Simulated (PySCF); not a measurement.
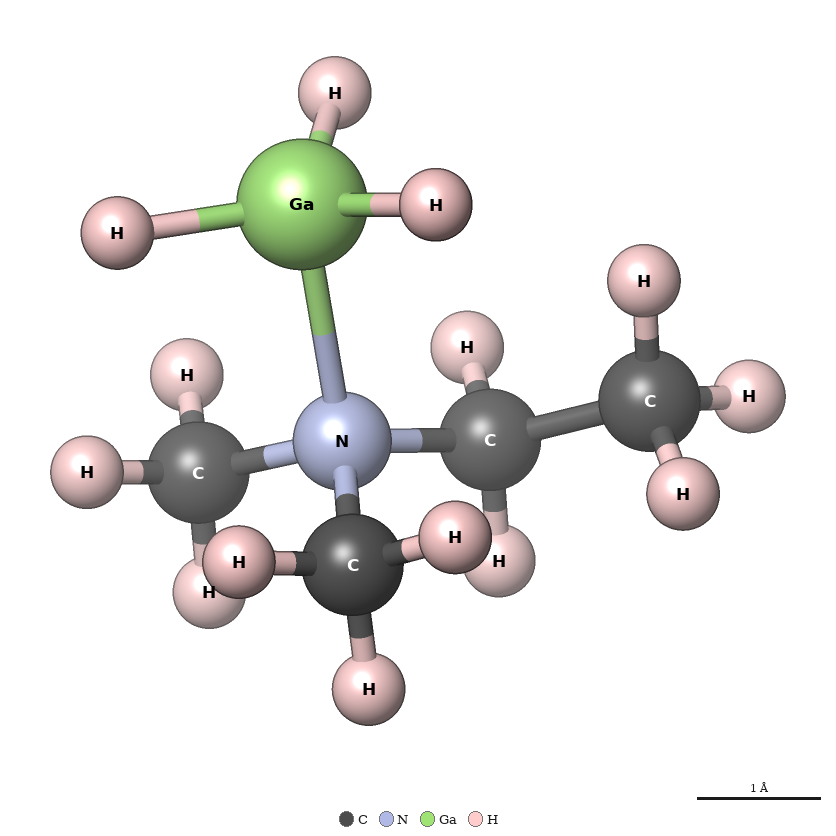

Depth is shown by fading: the farther an atom, the more it takes the colour of the background. Computed geometry: PBE0-D3(BJ)/def2-SVP optimisation. No frequency run is at hand to confirm it as a minimum. Masses are those of the most abundant isotopes; constants are for the rigid equilibrium geometry.

> Classify the rotor and give the rotational constants (MHz).

An asymmetric top (C1): A = 2715, B = 1645, C = 1334 MHz. Ray's parameter κ is −0.55, nearer the prolate limit.

The PBE0-D3(BJ)/def2-SVP geometry optimisation behind this (20 atoms in its input) needed 2.9 min of wall time on one thread (processor not recorded).
